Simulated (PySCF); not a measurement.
# C4H4NS, doublet, SMILES `[CH2]c1cncs1`: electronic structure

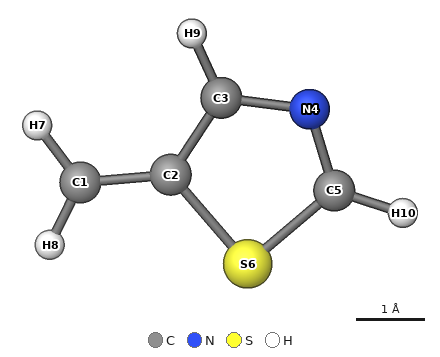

The molecule, with its atoms numbered as below. No frequency check shows the geometry to be a minimum.

Coordinates in Å:

```
C1       2.2084   -0.0605    0.0000
C2       0.8561   -0.1744    0.0000
C3       0.0649   -1.3536    0.0000
N4      -1.2468   -1.1734    0.0000
C5      -1.5763    0.0790    0.0000
S6      -0.2498    1.2021    0.0000
H7       2.8255   -0.9407    0.0000
H8       2.6948    0.8967    0.0000
H9       0.4742   -2.3466    0.0000
H10     -2.5887    0.4285    0.0000
```

### 1. Bonding charge

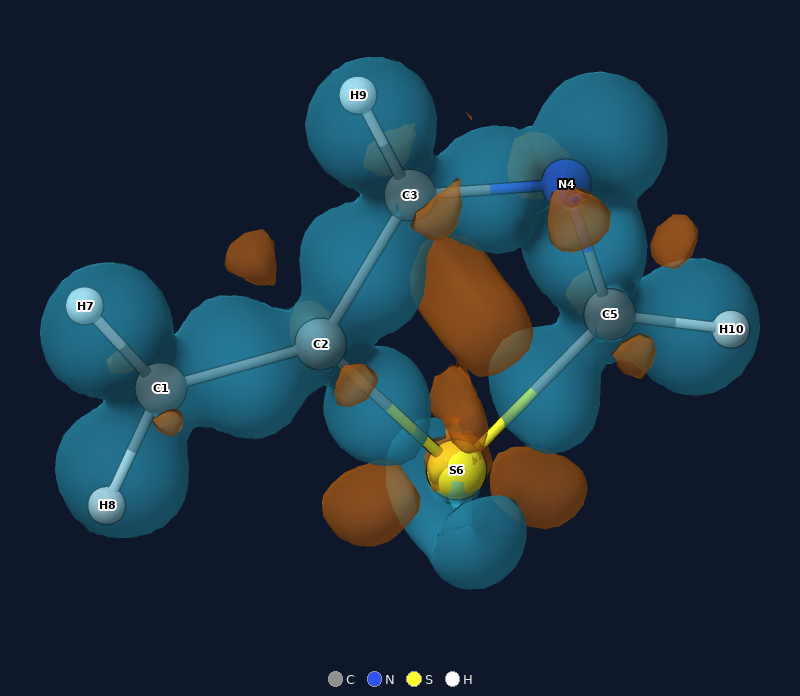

Deformation density (molecule less spherical, spin-averaged free atoms at the same positions), surfaces at ±0.1 e/Å³; light blue: gain, orange: loss.

Method: HF/def2-TZVP; geometry: GFN2-xTB; program: PySCF. The stability of the open-shell solution wasn't checked. GFN2-xTB doesn't know the spin state, so this open-shell geometry is rough.

**Describe the bonding that the map shows.**

The five largest and four smallest: C1–C2: +0.86 e/Å³ at the bond critical point (bond length 1.36 Å, Mayer order 1.3). C5–H10: +0.83 e/Å³ at the bond critical point (bond length 1.07 Å, Mayer order 1.0). C3–H9: +0.81 e/Å³ at the bond critical point (bond length 1.07 Å, Mayer order 1.0). C2–C3: +0.78 e/Å³ at the bond critical point (bond length 1.42 Å, Mayer order 1.3). C1–H8: +0.78 e/Å³ at the bond critical point (bond length 1.07 Å, Mayer order 1.0). N4–C5: +0.73 e/Å³ at the bond critical point (bond length 1.29 Å, Mayer order 1.5). C3–N4: +0.63 e/Å³ at the bond critical point (bond length 1.32 Å, Mayer order 1.3). C5–S6: +0.43 e/Å³ at the bond critical point (bond length 1.74 Å, Mayer order 1.2). C2–S6: +0.40 e/Å³ at the bond critical point (bond length 1.77 Å, Mayer order 1.1). In all, 2.7 electrons gather in the regions of gain relative to the promolecule.

### 2. Bond critical points

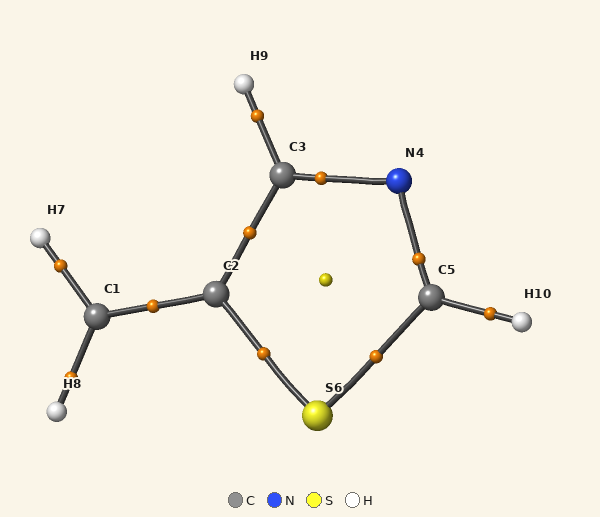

Molecular graph of the electron density (QTAIM): bond paths, bond critical points (orange), ring points (yellow, if any); weak paths are dashed.

**How many critical points of each kind are there, and does the count close?**

10 nuclei, 10 bond, 1 ring and 0 cage critical points: 10 − 10 + 1 − 0 = 1, as the Poincaré–Hopf relation requires.

**Give the properties at the bond critical points.**

```
  bond  length (Å)  ρ (a.u.)  ∇²ρ (a.u.)     ε  H (a.u.)
 N4–C5       1.295     0.383       −0.93  0.27    −0.696
 C3–N4       1.324     0.360       −0.92  0.18    −0.638
 C1–C2       1.357     0.347       −1.19  0.27    −0.419
 C2–C3       1.420     0.315       −1.01  0.21    −0.343
C5–H10       1.071     0.304       −1.20  0.04    −0.332
 C3–H9       1.074     0.301       −1.17  0.05    −0.327
 C1–H8       1.074     0.296       −1.12  0.03    −0.320
 C1–H7       1.075     0.294       −1.11  0.03    −0.317
 C5–S6       1.738     0.222       −0.54  0.26    −0.197
 C2–S6       1.766     0.211       −0.48  0.18    −0.176
```

**What kind of interaction is C5–S6?**

Shared-shell (covalent): ρ = 0.222, ∇²ρ = −0.54, H = −0.197 a.u. Its ellipticity of 0.26 shows that the density isn't cylindrical about the bond.

### 3. Local ionisation energy

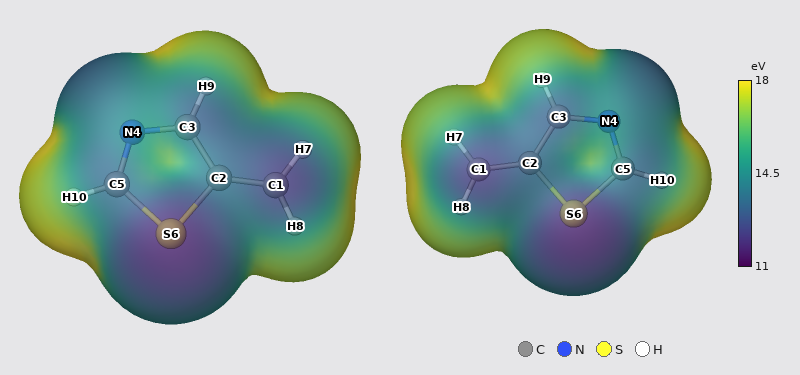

Average local ionisation energy on the surface of electron density 0.001 a.u. (back view left, front view right).

**Locate the minima of the map.**

The lowest value is 11.5 eV, off the molecular plane, over S6 (2.3 Å), and at like points elsewhere. Further minima include 12.1 eV, off the molecular plane, over C1 (2.0 Å), and at like points elsewhere; 13.0 eV, off the molecular plane, over C3 (2.0 Å), and at like points elsewhere. For comparison, the highest occupied orbital lies at −8.4 eV.

**What volume does the surface enclose, and what is the dipole moment?**

About 118 Å³; the dipole moment is 1.2 D.

### 4. Spin density

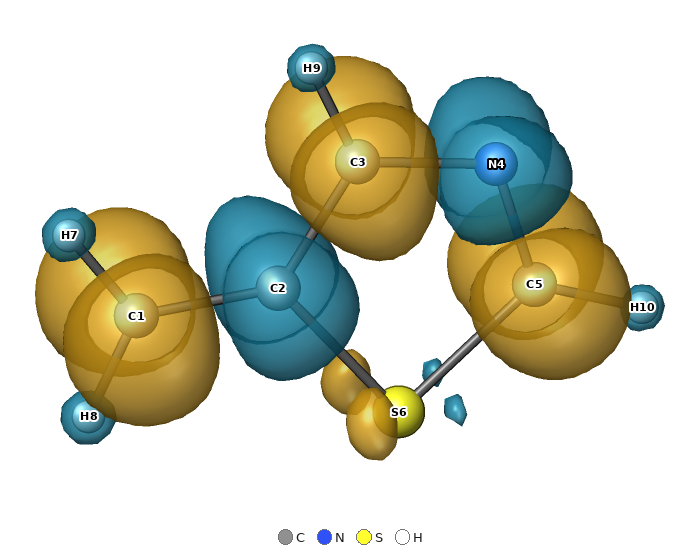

Spin density ρα − ρβ at ±0.05 e/Å³ (yellow: excess α, teal: excess β).

**Give the atomic spin populations that go with this picture.**

Hirshfeld spin populations: C1 +0.53, C3 +0.41 and C5 +0.40. Spin polarisation leaves negative spin on N4 (−0.24) and C2 (−0.22). ⟨S²⟩ = 1.10, against 0.75 for a pure state. The picture also shows regions of β spin from spin polarisation; the Hirshfeld sums, whose atoms overlap, net them against the α spin of neighbours.

### 5. In an electric field

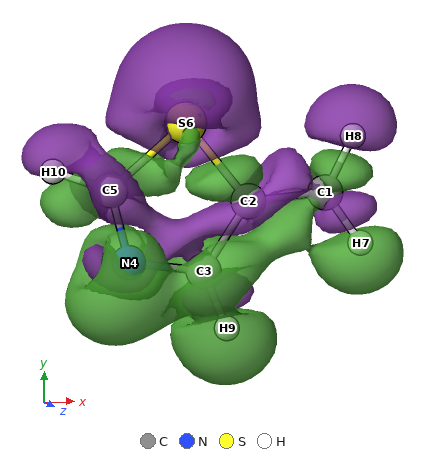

Change of the electron density in a uniform field of 0.26 V/Å, surfaces at ±0.0015 e/Å³ (purple: gain, green: loss).

Level of theory: HF/6-311+G** (PySCF), at a geometry from GFN2-xTB. The basis has diffuse s and p functions alone, which still leaves polarisabilities too small, most of all across bonds. The stability of the open-shell solution wasn't checked. GFN2-xTB doesn't know the spin state, so this open-shell geometry is rough.

**Along which Cartesian direction does the field point?**

Along −y: electrons gather on the +y side, against the field.

**How large is the response?**

The induced dipole is 0.85 D (along the field); α along this axis, from the fields in both directions, is 67 bohr³ (10.0 Å³).

**Which atoms gain and lose the most charge?**

Electrons gather most on S6 (Hirshfeld charge changes by −0.030 e) and leave N4 most (+0.014 e); 0.074 electrons are displaced in all.

### 6. Removing or adding an electron

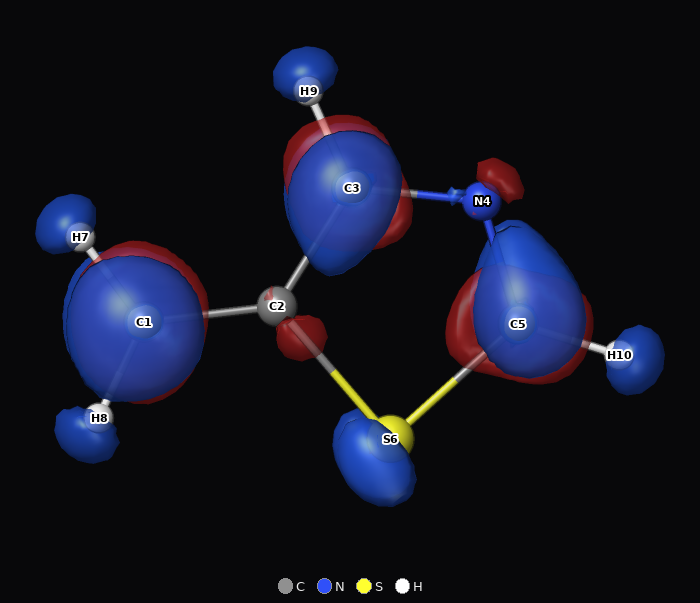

Fukui function f⁻ = ρ(N) − ρ(N−1) at fixed geometry, surfaces at ±0.03 e/Å³ (blue positive, red negative).

Method: PBE0/cc-pVDZ; geometry: GFN2-xTB; program: PySCF. GFN2-xTB doesn't know the spin state, so this open-shell geometry is rough.

**Which atoms respond most to the removal of an electron?**

f⁻ (Hirshfeld-condensed) is largest on C1 (0.20), S6 (0.18) and C3 (0.13); the vertical ionisation energy is 7.46 eV (to the singlet cation, which needn't be its lowest state). Condensed values hint at sites of electrophilic attack but needn't mark the atom that reacts. Shares this close don't rank the sites. Orbital relaxation makes it negative in places (0.17 e in all).

Cost: 3 timed runs behind this (inputs of 10 atoms) took 17 to 51 s of wall time each, on one thread of Arm Neoverse V2. The hosts were shared with other jobs, which can slow a run.
